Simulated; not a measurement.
# Strength of the Al–Se bond: AlH3(SeH2) → AlH3 + H2Se

Species: AlH3(SeH2), singlet; AlH3 `[AlH3]`, singlet; H2Se (hydrogen selenide) `[SeH2]`, singlet. 

Shapes, held fixed at every level: PBE0-D4/def2-TZVP. Programs: an electronic-structure code. The zero-point and thermal change to 298 K, harmonic and unscaled (PBE0-D4/def2-TZVP), is -7.0 kJ/mol.

```tsv
level	kind	ΔH(298 K) (kJ/mol)	less CCSD(T)/def2-TZVPP	core time (sum over the molecules)
HF/def2-TZVPP	Hartree–Fock	+22.8	-24.5	–
SPW92/def2-TZVPP	LDA	+74.5	+27.2	2.9 s
B3LYP-D4/def2-TZVPP	global hybrid	+45.7	-1.6	6.7 s
BHLYP-D4/def2-TZVPP	global hybrid	+46.7	-0.6	6.3 s
PBE0-D4/def2-TZVPP	global hybrid	+56.5	+9.2	4.8 s
wB97X-V/def2-TZVPP	range-separated hybrid	+49.3	+2.0	14 s
CCSD/def2-TZVPP	coupled cluster or CI	+43.8	-3.5	–
CCSD(T)/def2-TZVPP	coupled cluster or CI	+47.3	0.0	32 s
```

The highest level, CCSD(T)/def2-TZVPP, gives ΔH(298 K) = +47.3 kJ/mol; the levels span +22.8 to +74.5. Both fragments are taken as closed shells, so no electrons are unpaired. The column of differences is taken from that level and isn't an error. No measured value is set beside it here. Relativity is left out for Se. Outer-core shells of Se are correlated in most correlated rows, in sets that cover them unevenly. Core time is wall time times threads, on shared x86 and Arm servers, and rough.

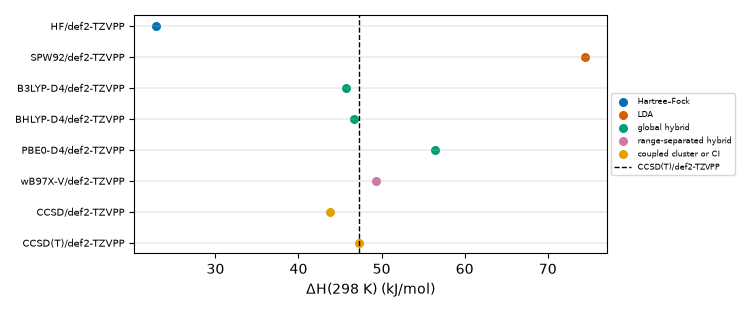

The values of the table, level by level.

Time and hardware: 21 timed runs behind this (inputs of 3 to 7 atoms) took 0.2 to 38 s of wall time each (median 1.2 s), on 2 threads of AMD EPYC 7R13 (where recorded). Of these: BHLYP-D4/def2-TZVPP single point (3 runs), 0.35 to 1.6 s each; PBE0-D4/def2-TZVP vibrational analysis (3 runs), 4.5 to 38 s each. Each time covers all that its run computed. Some hosts were shared with other jobs. The program was a development build.
